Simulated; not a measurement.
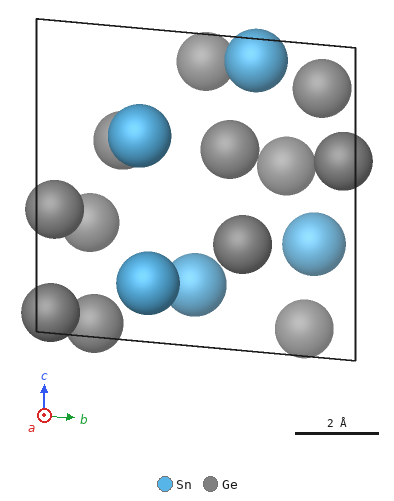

Starting frame of a dynamics run of an amorphous cell of composition Sn$_{5}$Ge$_{12}$ (17 atoms in the cell). It starts from the last geometry of an earlier run, with fresh velocities. Style: spheres-only. Shown: the simulation cell, along the a axis.

Level of theory: DFT PBE, scalar-relativistic, plane waves, PAW.

Input file:
```yaml
crystal:
  lattice:
    - [7.081566, -0.073508, 0.030664]
    - [-0.073508, 7.715024, -0.346972]
    - [0.030664, -0.346972, 7.536843]
  atoms:
    - { symbol: Sn, position: [0.3102941574, 0.8701029885, 0.3608174993] }
    - { symbol: Sn, position: [0.8859889035, 0.3496924752, 0.1875603201] }
    - { symbol: Sn, position: [0.6461749898, 0.6884552304, 0.930698464] }
    - { symbol: Sn, position: [0.3941812733, 0.4964493064, 0.1960453318] }
    - { symbol: Sn, position: [0.8579932651, 0.3231958445, 0.6560179385] }
    - { symbol: Ge, position: [0.3828331095, 0.1806324137, 0.0434197883] }
    - { symbol: Ge, position: [0.3496639447, 0.8953322663, 0.8607413398] }
    - { symbol: Ge, position: [0.7529511473, 0.9619357128, 0.6342479508] }
    - { symbol: Ge, position: [0.1177256805, 0.1678414526, 0.3647574727] }
    - { symbol: Ge, position: [0.718568586, 0.6461664294, 0.3389398623] }
    - { symbol: Ge, position: [0.2562023393, 0.2705321472, 0.6371230088] }
    - { symbol: Ge, position: [0.6137070551, 0.0568617927, 0.3966088526] }
    - { symbol: Ge, position: [0.0885220375, 0.5312374096, 0.9131361812] }
    - { symbol: Ge, position: [0.0110414908, 0.8395285064, 0.0872261571] }
    - { symbol: Ge, position: [0.0592569391, 0.7837223583, 0.6024101414] }
    - { symbol: Ge, position: [0.7573587822, 0.044419916, 0.0657654145] }
    - { symbol: Ge, position: [0.3749282573, 0.60636569, 0.6388649216] }
  symmetry: { detect: false }
basis:
  ecutwfc: 420
  xc_grid: 1
kpoints:
  mp_grid: { grid: [1, 1, 1], shift: [0.25, 0.25, 0.25] }
hamiltonian:
  xc: pbe
scf:
  occupations: { method: fermi_dirac, width: 0.1034 }
  lower_state_search: "off"
  convergence: { dr2_threshold: 1.0e-05 }
output:
  forces: true
  stress: true
md:
  timestep: 3.0
  n_steps: 74
  ensemble: nvt_langevin
  friction: 0.015
  temperature: 1200.0
  initial_velocities: maxwell_boltzmann
  seed: 82259
```

Run as
```bash
dft run input.yaml --threads 2 --pin off --max-ram 5120MiB --backend cpu --events-out ev --progress --plain --runs-dir out
```

Predict how the run goes.

The mean temperature in the second half is 1117 K (standard deviation 115 K). The potential energy still changes at the end, so equilibrium isn't shown. The potential energy in the second half lies on average 46.7 meV per atom below the first frame. The mean pressure there is 2.9 GPa. In the second half of the run the atoms are, in the root-mean-square, this far from where they began (common drift taken out): Ge 0.56 Å, Sn 0.42 Å. Against the typical shortest distance between atoms in the first frame, about 2.6 Å these are large excursions, but over 222 fs one can't yet tell strong vibration from the start of diffusion.

Along the run (each row but the first and the last is the mean over the interval that it begins):

```tsv
time (fs)	potential energy (meV/atom)	T (K)	p (GPa)
0.0	0.0	1129	4.6
21.0	30.7	1202	5.8
42.0	-8.1	1453	4.5
63.0	-55.6	1288	2.4
84.0	-64.0	1193	1.6
105.0	-56.2	1174	1.7
126.0	-54.0	1035	2.1
147.0	-59.3	1162	2.7
168.0	-47.9	1089	3.2
189.0	-29.9	1092	3.7
210.0	-30.7	1142	3.8
```

The paths of the atoms:

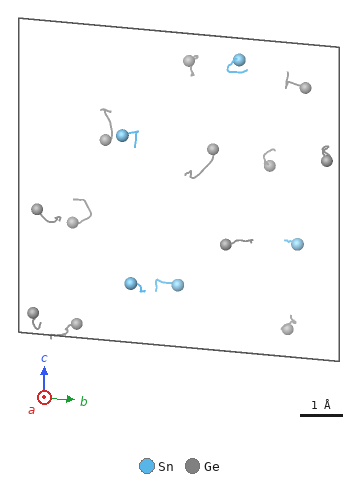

Limits of the set-up: the periodic images lie only 7.1 Å apart, so the values are limited by the cell's size.

Cost: 3.9 min on 2 threads of Arm Neoverse V2 (shared host), peak memory 0.64 GiB.
